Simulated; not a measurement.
Am⁵⁵⁺ (Z = 95, 40 electrons); electrons: [Kr] 4d4 (open shells shared over both j by 2j + 1). Computed with the in-house radial solver: Dirac Kohn-Sham, PBE, spin-unpolarised, spherical densities, point nucleus.

Wanted: the electron density ρ(r) on a logarithmic scale.

The density falls from 3.5×10⁶ electrons/bohr³ at the inner end (r = 0.00053 bohr) to 0.001 at r = 0.815 bohr, a common measure of the size of an atom or ion. The steps in the slope mark the shells; the radial density has its minima at 0.017, 0.072 and 0.23 bohr.

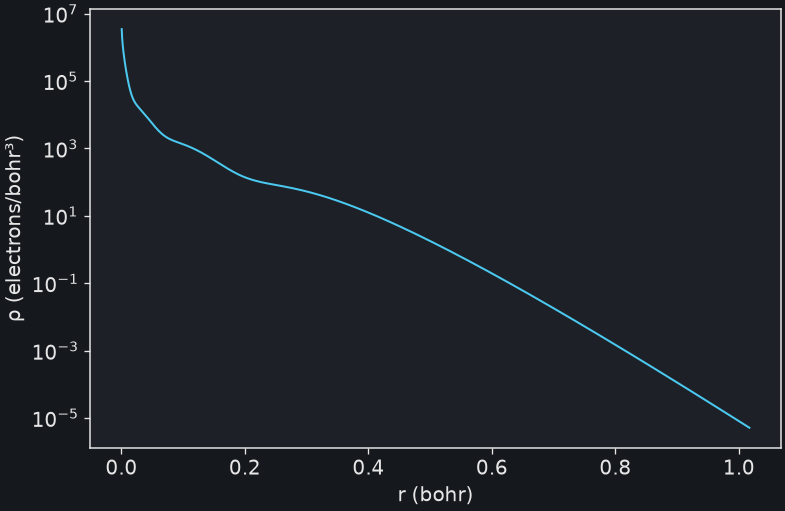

Cost: the run behind this needed 0.12 s on one thread (processor not recorded).
